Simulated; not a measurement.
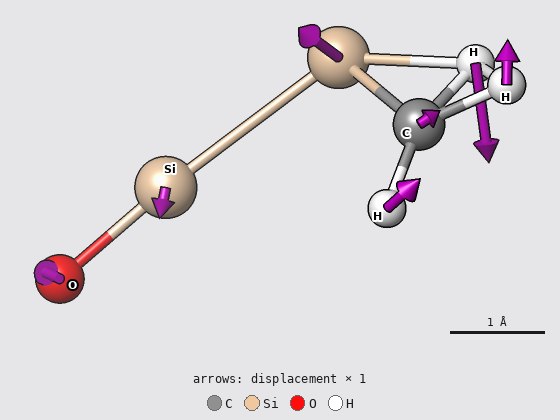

A relaxation of CH$_{3}$OSi$_{2}$ (charge +1). The starting structure is drawn; purple arrows show the displacements, at their true length. The two geometries are superimposed by the best rigid fit.

Style: ball-and-stick. Shown from a free direction.



Level of theory: RKS PBE-D4/def2-SVP.

Input
```yaml
crystal:
  periodic: [false, false, false]
  atoms:
    - {symbol: C, position_ang: [-0.912047, 0.927644, -0.389684]}
    - {symbol: Si, position_ang: [0.672650, 0.596012, 0.145199]}
    - {symbol: Si, position_ang: [0.674574, -1.705671, 0.401469]}
    - {symbol: O, position_ang: [0.528784, -3.186216, 0.520409]}
    - {symbol: H, position_ang: [-1.242649, 1.941484, -0.606218]}
    - {symbol: H, position_ang: [-1.656892, 0.151826, -0.537387]}
    - {symbol: H, position_ang: [-0.425945, 1.781174, 0.008802]}
basis:
  gaussian: {orbitals: def2-SVP}
total_charge: 1
hamiltonian: {xc: pbe, dispersion: d4}
relax: {f_tol: 0.03, max_steps: 250}
```

Launched with:
```bash
dft run in.yaml --threads 2 --pin off --events-out ev --progress --plain --max-ram 4352MiB
```

What happened in the run?

Answer. The energy falls by 3.799 eV in 18 accepted moves (22 points after the start). The largest force component goes from 5.2 to 0.0097 eV/Å. The line search rejected the trial steps at points 6, 9, 14, 21 of the run, counted from 0. The largest move after the best rigid fit is that of H7, 1.11 Å. Largest moves by element: H 1.11 Å, Si 0.83 Å, O 0.61 Å, C 0.28 Å. Among the contacts that change: Si2–H7 1.622 → 2.514 Å, H5–H7 1.035 → 1.803 Å, Si2–Si3 2.316 → 2.661 Å, C1–Si2 1.705 → 1.859 Å. Bond angles that change, for instance: H6–C1–H7 160.3° → 106.6°, H5–C1–H7 57.6° → 107.9°, Si2–C1–H7 67.2° → 112.9°. The run took 23 s on 2 threads of Arm Neoverse V2 (shared host).
